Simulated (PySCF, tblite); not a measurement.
# GeH₁₀O₄Si₄, a small molecule taken as a stand-in for a surface group (silica 4-ring): infrared bands, NMR shifts and electronic excitations, part 2 of 2

tblite 0.8.0 and PySCF 2.14.0. Atoms count from 0, parts from 1. Earlier steps stand in the parts before.

## 4. Shielding tensors: PBE0/pcSseg-1

Job settings and geometry (Å):

```
{"job": {"kind": "nmr", "xc": "PBE0", "basis": "pcSseg-1"}, "charge": 0, "multiplicity": 1}
O     -0.310271    -1.719806    -0.763248
Si     1.255384    -1.998421    -0.461801
O      2.006309    -0.679642     0.097102
Si     1.911346     0.783465     0.780941
O      0.665168     0.884866     1.807584
Si    -0.837055     0.441427     2.210306
O     -1.648157    -0.160946     0.945814
Si    -1.522787    -0.662795    -0.587420
Ge    -1.176223     1.161744    -1.980564
H      1.310694    -3.020814     0.573099
H      1.864822    -2.275900    -1.753850
H      1.696833     1.762171    -0.282105
H      3.100826     0.898520     1.608144
H     -1.523113     1.672822     2.571926
H     -0.743057    -0.624138     3.197731
H     -2.718427    -1.470010    -0.787030
H     -2.268955     1.347390    -3.002976
H     -1.121245     2.518809    -1.331648
H      0.057907     1.141258    -2.842006
```

Level: GIAO PBE0/pcSseg-1 NMR shielding, non-relativistic, gas phase.

Standard output:

```text
coarse grid: 78504 points
cycle   1  E = -3540.4925233078  dE =  8.447e-01  |g| = 1.629e+00  |ddm| = 4.394e+00
cycle   2  E = -3539.9768602588  dE =  5.157e-01  |g| = 2.294e+00  |ddm| = 2.713e+00
cycle   3  E = -3540.8526271596  dE = -8.758e-01  |g| = 2.014e-01  |ddm| = 1.969e+00
cycle   4  E = -3540.8591661495  dE = -6.539e-03  |g| = 7.194e-02  |ddm| = 2.189e-01
cycle   5  E = -3540.8596307384  dE = -4.646e-04  |g| = 1.727e-02  |ddm| = 5.247e-02
cycle   6  E = -3540.8596773880  dE = -4.665e-05  |g| = 4.955e-03  |ddm| = 1.662e-02
cycle   7  E = -3540.8596809512  dE = -3.563e-06  |g| = 1.710e-03  |ddm| = 4.593e-03
final grid: 159296 points
cycle   8  E = -3540.8597987981  dE =  2.364e-07  |g| = 2.436e-03  |ddm| = 5.031e-03
cycle   9  E = -3540.8597975506  dE =  1.247e-06  |g| = 3.729e-03  |ddm| = 4.065e-03
cycle  10  E = -3540.8597996863  dE = -2.136e-06  |g| = 2.472e-04  |ddm| = 2.471e-03
cycle  11  E = -3540.8597996945  dE = -8.232e-09  |g| = 3.622e-05  |ddm| = 1.900e-04
cycle  12  E = -3540.8597996947  dE = -1.837e-10  |g| = 3.760e-06  |ddm| = 3.604e-05
converged SCF energy = -3540.8597996947

GIAO shielding tensors (ppm)
atom      isotropic    diamagn.    paramagn.     s11        s22        s33       span
  0 O      220.366     404.973    -184.606    161.361    215.889    283.849    122.488
  1 Si     394.703     882.175    -487.473    384.987    393.821    405.299     20.312
  2 O      238.206     404.477    -166.271    188.417    222.512    303.690    115.273
  3 Si     397.368     882.459    -485.091    387.474    396.964    407.666     20.193
  4 O      238.205     404.477    -166.272    188.443    222.509    303.664    115.221
  5 Si     394.700     882.177    -487.477    385.005    393.811    405.283     20.278
  6 O      220.376     404.971    -184.595    161.386    215.892    283.850    122.464
  7 Si     375.397     881.594    -506.197    359.336    368.156    398.699     39.363
  8 Ge    1719.860    2761.833   -1041.973   1675.076   1729.518   1754.986     79.910
  9 H       26.517      29.930      -3.413     23.073     23.910     32.569      9.496
 10 H       26.626      29.660      -3.034     23.162     24.062     32.653      9.492
 11 H       26.401      33.542      -7.141     22.786     25.761     30.657      7.871
 12 H       26.723      28.840      -2.117     22.707     24.140     33.321     10.614
 13 H       26.626      29.660      -3.034     23.163     24.062     32.654      9.491
 14 H       26.518      29.933      -3.416     23.074     23.909     32.569      9.495
 15 H       26.208      28.510      -2.302     22.825     23.175     32.623      9.797
 16 H       28.483      30.085      -1.602     22.154     22.325     40.971     18.817
 17 H       28.465      32.520      -4.055     21.726     24.119     39.550     17.824
 18 H       28.466      32.517      -4.051     21.727     24.115     39.555     17.828
```

It took 55 s on 1 thread of Intel Xeon 6975P-C, shared host; peak memory 1.2 GiB.

Shifts follow as δ = σ(reference) − σ, with reference shieldings (ppm) from runs at the same level and on the same kind of geometry: $^{1}$H TMS 31.72, $^{29}$Si TMS 349.2, $^{17}$O H2O 336.1, $^{73}$Ge GeMe4 1331. The references are single molecules in the gas phase, so shifts against H2O, NH3, PH3, H3PO4 or CFCl3 are not on the usual liquid scales and can be off by tens of ppm. Atoms listed in one row are averaged.

| atoms | environment | σ (ppm) | δ (ppm) |
| --- | --- | --- | --- |
| H15 | hydrogen on a silicon bonded to Ge, 2 O | 26.21 | 5.51 |
| H11 | hydrogen on a silicon bonded to 2 O | 26.40 | 5.32 |
| H9, H14 | hydrogen on a silicon bonded to 2 O | 26.52 | 5.20 |
| H10, H13 | hydrogen on a silicon bonded to 2 O | 26.63 | 5.09 |
| H12 | hydrogen on a silicon bonded to 2 O | 26.72 | 4.99 |
| H17, H18 | hydrogen on a germanium bonded to Si | 28.47 | 3.25 |
| H16 | hydrogen on a germanium bonded to Si | 28.48 | 3.23 |
| O0, O6 | oxygen bonded to 2 Si | 220.4 | 115.7 |
| O2, O4 | oxygen bonded to 2 Si | 238.2 | 97.9 |
| Si7 | silicon bonded to Ge, 2 O, H | 375.4 | -26.2 |
| Si1, Si5 | silicon bonded to 2 O, 2 H | 394.7 | -45.5 |
| Si3 | silicon bonded to 2 O, 2 H | 397.4 | -48.2 |
| Ge8 | germanium bonded to Si, 3 H | 1720 | -389 |

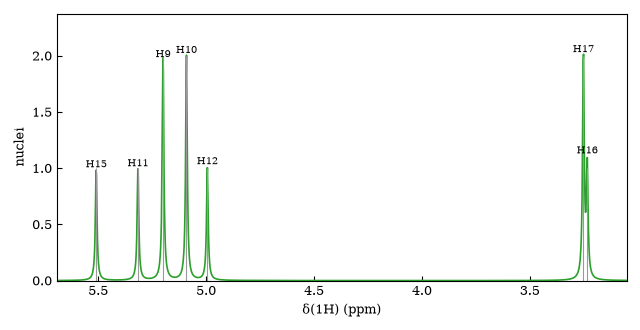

$^{1}$H lines at the computed shifts, without couplings. Lines are broadened to a width of 0.01 ppm (Lorentzian).

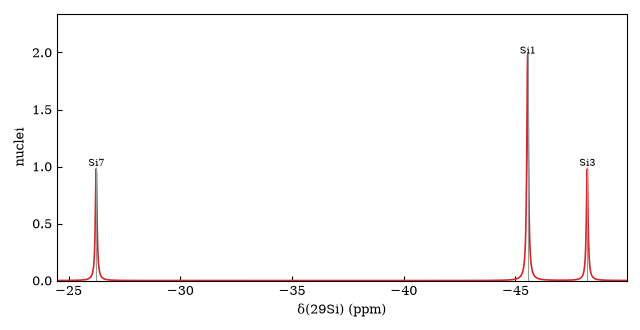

$^{29}$Si lines at the computed shifts, without couplings. Lines are broadened to a width of 0.09 ppm (Lorentzian).

The run also stored atomic charges by several schemes (e):

| atoms | Mulliken | IAO | Hirshfeld | ESP fit |
| --- | --- | --- | --- | --- |
| O0, O6 | -0.73 | -0.88 | -0.30 | -0.45 |
| Si1, Si5 | 1.03 | 1.22 | 0.46 | 0.66 |
| O2, O4 | -0.73 | -0.89 | -0.30 | -0.45 |
| Si3 | 1.01 | 1.21 | 0.46 | 0.69 |
| Si7 | 1.10 | 1.11 | 0.40 | 0.66 |
| Ge8 | -0.32 | 0.09 | 0.18 | -0.02 |

Hirshfeld charges:

O0 -0.30; Si1 0.46; O2 -0.30; Si3 0.46; O4 -0.30; Si5 0.46; O6 -0.30; Si7 0.40; Ge8 0.18; H9 -0.08; H10 -0.08; H11 -0.08; H12 -0.08; H13 -0.08; H14 -0.08; H15 -0.08; H16 -0.07; H17 -0.07; H18 -0.07

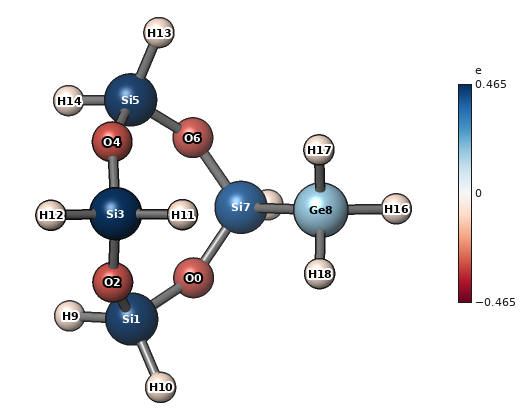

Hirshfeld charges, as colours on the atoms.

Mayer bond orders: O0–Si1 0.93, Si1–O2 0.93, O2–Si3 0.93, Si3–O4 0.93, O4–Si5 0.93, Si5–O6 0.93, O6–Si7 0.92, Si7–Ge8 0.85, Si7–O0 0.92.

Ring of atoms O0, Si1, O2, Si3, O4, Si5, O6, Si7: NICS(0) -0.1, NICS(1) 0.1, NICS(1)zz 2.3 ppm (means of both faces).

## 5. Ultraviolet spectrum: PBE0/def2-SVP

The job, as its differences from that of step 4:

```diff
@@ -1,2 +1,2 @@
-{"job": {"kind": "nmr", "xc": "PBE0", "basis": "pcSseg-1"}, "charge": 0, "multiplicity": 1}
+{"job": {"kind": "uv", "xc": "PBE0", "basis": "def2-SVP", "nstates": 6, "ntriplets": 2, "ip": false}, "charge": 0, "multiplicity": 1}
 O     -0.310271    -1.719806    -0.763248
```

Level: TDDFT PBE0/def2-SVP, vertical, gas phase, core orbitals frozen in the response.

Standard output:

```text
coarse grid: 78504 points
cycle   1  E = -3539.9439423914  dE =  8.886e-01  |g| = 1.364e+00  |ddm| = 4.486e+00
cycle   2  E = -3539.4864204117  dE =  4.575e-01  |g| = 2.044e+00  |ddm| = 2.630e+00
cycle   3  E = -3540.2737475299  dE = -7.873e-01  |g| = 9.497e-02  |ddm| = 1.772e+00
cycle   4  E = -3540.2754347763  dE = -1.687e-03  |g| = 4.657e-02  |ddm| = 1.557e-01
cycle   5  E = -3540.2757667376  dE = -3.320e-04  |g| = 1.392e-02  |ddm| = 4.443e-02
cycle   6  E = -3540.2758047546  dE = -3.802e-05  |g| = 2.667e-03  |ddm| = 1.347e-02
cycle   7  E = -3540.2758060390  dE = -1.284e-06  |g| = 7.772e-04  |ddm| = 2.954e-03
final grid: 159296 points
cycle   8  E = -3540.2758543416  dE = -1.352e-07  |g| = 9.704e-04  |ddm| = 3.813e-03
cycle   9  E = -3540.2758542234  dE =  1.182e-07  |g| = 1.305e-03  |ddm| = 1.628e-03
cycle  10  E = -3540.2758544746  dE = -2.512e-07  |g| = 1.374e-04  |ddm| = 9.371e-04
cycle  11  E = -3540.2758544779  dE = -3.280e-09  |g| = 1.367e-05  |ddm| = 1.107e-04
cycle  12  E = -3540.2758544779  dE = -4.002e-11  |g| = 3.248e-06  |ddm| = 2.118e-05
converged SCF energy = -3540.2758544779

Static polarisability (au): isotropic 114.600, principal 110.102 110.847 122.853

Singlet excitations
state   eV       nm        f      main configurations
  1   6.6872    185.4   0.05026   H->L 0.97
  2   6.9539    178.3   0.02371   H->L+1 0.96
  3   7.3620    168.4   0.02539   H-1->L 0.96
  4   7.4336    166.8   0.02660   H-2->L 0.96
  5   7.8363    158.2   0.00219   H->L+2 0.57, H-2->L+1 0.36
  6   7.9080    156.8   0.03993   H-2->L+1 0.57, H->L+2 0.35

Triplet excitations (Tamm-Dancoff, eV): 5.8774 6.2396
```

Run time: 44 s. Hardware: 1 thread of Intel Xeon 6975P-C, shared host; peak memory 0.97 GiB.

The orbitals next to the gap, with their largest atomic shares:

| orbital | eV | atoms |
| --- | --- | --- |
| HOMO−3 | -9.40 | Ge8 40 %, H16 30 %, H17 8 % |
| HOMO−2 | -8.67 | O6 11 %, O0 11 %, H13 10 % |
| HOMO−1 | -8.62 | O2 16 %, O4 16 %, H11 15 % |
| HOMO | -8.03 | Ge8 28 %, Si7 19 %, O0 13 % |
| LUMO | -0.20 | Ge8 34 %, Si7 26 %, Si3 12 % |
| LUMO+1 | 0.20 | Ge8 36 %, Si7 35 %, H18 7 % |
| LUMO+2 | 0.92 | Si1 30 %, Si5 30 %, Ge8 8 % |

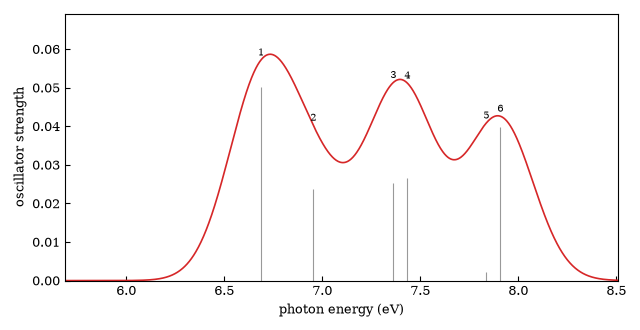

Absorption spectrum from the 6 singlet states computed; above the last one it falls off for lack of states. Lines are broadened to a width of 0.40 eV (Gaussian).

Ground-state properties from the same run:

| property | computed |
| --- | --- |
| dipole moment (D) | 0.49 |
| polarisability (Å³) | 16.98 |
| HOMO–LUMO gap (eV) | 7.83 |
| −ε(HOMO) (eV) | 8.03 |

## 6. Excited states and response: LDA/def2-SVP

The job, as its differences from that of step 5:

```diff
@@ -1,2 +1,2 @@
-{"job": {"kind": "uv", "xc": "PBE0", "basis": "def2-SVP", "nstates": 6, "ntriplets": 2, "ip": false}, "charge": 0, "multiplicity": 1}
+{"job": {"kind": "uv", "xc": "LDA", "basis": "def2-SVP", "nstates": 1, "ntriplets": 0, "tda": true}, "charge": 0, "multiplicity": 1}
 O     -0.310271    -1.719806    -0.763248
```

Method: TDA LDA/def2-SVP, vertical, gas phase, core orbitals frozen in the response.

Standard output:

```text
coarse grid: 78504 points
cycle   1  E = -3530.9343639438  dE =  9.956e-01  |g| = 1.623e+00  |ddm| = 4.622e+00
cycle   2  E = -3529.0263121982  dE =  1.908e+00  |g| = 3.457e+00  |ddm| = 4.584e+00
cycle   3  E = -3531.3794521312  dE = -2.353e+00  |g| = 2.631e-01  |ddm| = 3.768e+00
cycle   4  E = -3531.3924599929  dE = -1.301e-02  |g| = 1.360e-01  |ddm| = 4.706e-01
cycle   5  E = -3531.3949303354  dE = -2.470e-03  |g| = 6.774e-02  |ddm| = 1.593e-01
cycle   6  E = -3531.3958273987  dE = -8.971e-04  |g| = 1.196e-02  |ddm| = 6.319e-02
cycle   7  E = -3531.3958558048  dE = -2.841e-05  |g| = 3.239e-03  |ddm| = 1.550e-02
cycle   8  E = -3531.3958585259  dE = -2.721e-06  |g| = 5.151e-04  |ddm| = 4.471e-03
final grid: 159296 points
cycle   9  E = -3531.3959283699  dE = -2.043e-07  |g| = 7.901e-04  |ddm| = 5.637e-03
cycle  10  E = -3531.3959280929  dE =  2.770e-07  |g| = 1.396e-03  |ddm| = 2.578e-03
cycle  11  E = -3531.3959285218  dE = -4.289e-07  |g| = 2.257e-04  |ddm| = 1.551e-03
cycle  12  E = -3531.3959285328  dE = -1.102e-08  |g| = 2.896e-05  |ddm| = 2.273e-04
cycle  13  E = -3531.3959285330  dE = -1.564e-10  |g| = 1.410e-05  |ddm| = 3.349e-05
converged SCF energy = -3531.3959285330

Static polarisability (au): isotropic 122.503, principal 117.107 118.346 132.054

Singlet excitations
state   eV       nm        f      main configurations
  1   5.8767    211.0   0.01759   H->L 0.86, H-1->L 0.09
```

Wall time 26 s (1 thread of Intel Xeon 6975P-C, shared host); peak memory 0.88 GiB.

In short: HOMO -6.82 eV, LUMO -1.21 eV; lowest singlet 5.88 eV.

## 7. Side by side: electronic excitations

Excitations and ground-state properties, with basis size and wall time:

| run | lowest singlet (eV) | brightest (eV) | f | gap (eV) | α (Å³) | μ (D) | functions | time |
| --- | --- | --- | --- | --- | --- | --- | --- | --- |
| PBE0/def2-SVP | 6.69 | 6.69 | 0.050 | 7.83 | 16.98 | 0.49 | 210 | 44 s |
| LDA/def2-SVP | 5.88 | 5.88 | 0.018 | 5.61 | 18.15 | 0.44 | 210 | 26 s |

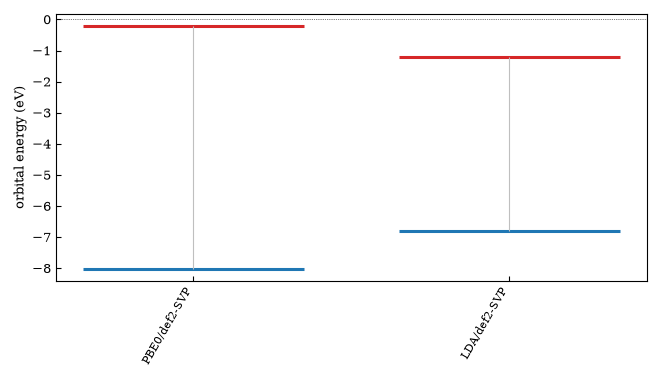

HOMO (blue) and LUMO (red) run by run.

## 8. Outcome

The summary covers parts 1 to 2.

```
                                                                     quantity                                         value
                                    strongest single infrared mode (GFN2-xTB)                                     1106 cm⁻¹
  $^{1}$H shifts against TMS (PBE0/pcSseg-1, means over atoms taken as alike)  5.51, 5.32, 5.20, 5.09, 4.99, 3.25, 3.23 ppm
 $^{17}$O shifts against H2O (PBE0/pcSseg-1, means over atoms taken as alike)                               115.7, 97.9 ppm
$^{29}$Si shifts against TMS (PBE0/pcSseg-1, means over atoms taken as alike)                       -26.2, -45.5, -48.2 ppm
                               $^{73}$Ge shifts against GeMe4 (PBE0/pcSseg-1)                                      -389 ppm
                                               lowest singlet (PBE0/def2-SVP)                   6.69 eV (185 nm), f = 0.050
                                                               lowest triplet                                       5.88 eV
                                                  range of the lowest singlet                               5.88 to 6.69 eV
```

What this shows: No mode is imaginary at GFN2-xTB; the softest lies at 33 cm⁻¹. At PBE0/pcSseg-1: Shielding is most anisotropic at O0, O6 (span 122 ppm, paramagnetic term -185 ppm). The lowest singlet, at 6.69 eV, is HOMO→LUMO 0.97 and is bright. The lowest triplet lies 0.81 eV below the lowest singlet (triplets in Tamm-Dancoff, singlets in full TDDFT). The basis of PBE0/def2-SVP has no diffuse functions, so Rydberg states are missing and the high states are unreliable. The lowest singlet runs from 5.88 eV (LDA/def2-SVP) to 6.69 eV (PBE0/def2-SVP), while the orbital gap spans 5.61 to 7.83 eV. The lowest state need not be the same one in every run. The runs solved for a few states only, so the brightest column depends on that window. Spin-orbit coupling is left out, which matters for shieldings and couplings at and beside the heavy atoms. A capped cluster stands for the solid here, so long-range fields and strain are missing, and bands or shifts of the capping hydrogens have no counterpart in it.
